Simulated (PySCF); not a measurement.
H₄OSi···NH₃···NH₃···NH₃

Input file:

```
{"job": {"kind": "inter", "xc": "wB97M-D3(BJ)", "basis": "def2-SVPD", "pairs": true}, "charge": 0, "multiplicity": 1, "parts": [{"atoms": "0-5", "charge": 0, "multiplicity": 1}, {"atoms": "6-9", "charge": 0, "multiplicity": 1}, {"atoms": "10-13", "charge": 0, "multiplicity": 1}, {"atoms": "14-17", "charge": 0, "multiplicity": 1}]}
O      0.252364     0.571601    -0.812738
Si    -1.370287     0.304691    -0.579071
H      0.746833     1.122161    -0.126002
H     -1.638327    -0.451696     0.686080
H     -1.861714    -0.502016    -1.733775
H     -2.146449     1.584217    -0.514678
N      1.701845     2.002411     0.931021
H      1.613428     3.009335     0.826501
H      2.662634     1.736678     0.652449
H      1.595479     1.793814     1.919855
N      4.309847     0.978407    -0.156615
H      4.845792     0.330383     0.414000
H      4.979510     1.610539    -0.586142
H      3.871494     0.431342    -0.911883
N      2.635147    -0.540788    -2.244841
H      2.633009    -1.556737    -2.240292
H      2.650844    -0.252230    -3.218746
H      1.742030    -0.231719    -1.849553
```

Launched as:

```sh
OMP_NUM_THREADS=1 python cluster_run.py task.json out
```

Geometry: PBE0-D3(BJ)/def2-SVPD.

Theory: PySCF 2.14.0, wB97M-D3(BJ)/def2-SVPD, SCF density, gas phase.

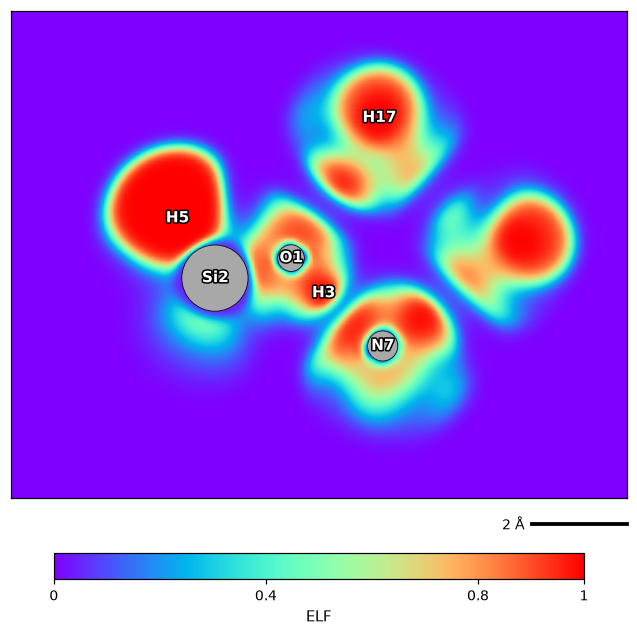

Figure 1. ELF on the plane of atoms Si2, O1 and H3. Grey discs cover the atomic cores.

Question: Read the bonding off the picture.

Answer:
- Atoms in the plane: O, Si, H and N.
- N7···H3 (1.67 Å): the ELF dips to about 0.25 between them (a closed-shell contact with the geometry of a hydrogen bond).
- Si–O (1.66 Å): the ELF peaks at about 0.85 between the atoms (a shared but strongly polarised pair).
- O–H (1.01 Å): the ELF climbs to about 1 towards the hydrogen, as it does in any bond to H; an ordinary covalent bond to hydrogen.
- Si–H (1.49 Å): the ELF climbs to about 1 towards the hydrogen.
- The ELF also peaks beside N11, away from the bonds: lone-pair regions.

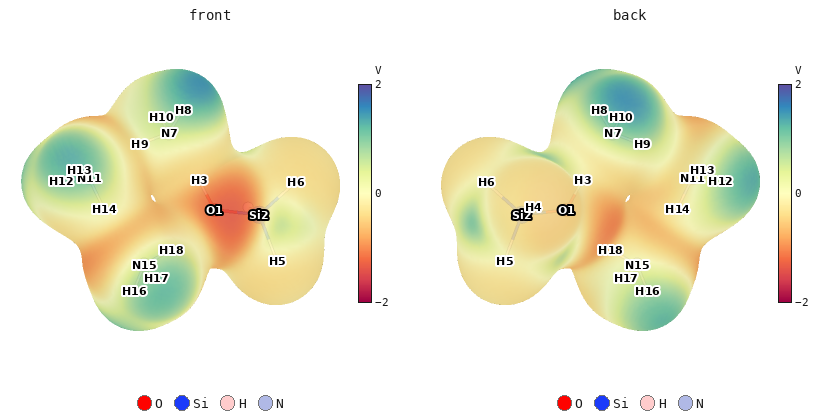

Figure 2. The molecular electrostatic potential painted on the density surface at 0.002 e/bohr³, seen from the front and from behind; red is negative and blue positive.

Question: Which sites attract a positive test charge, and which a negative one?

Answer: A positive charge is drawn to the negative regions and a negative charge to the positive ones. The most negative region (about −1.3 V) lies over O1, the most positive (about +1.5 V) over H8 and H10. O1 is a likely acceptor of a hydrogen bond.

Time and hardware: the PySCF run behind this (18 atoms in its input) took 6.1 min of wall time on one thread of Arm Neoverse N1, with a peak memory of 0.84 GiB. The host was shared, so the time is rough.
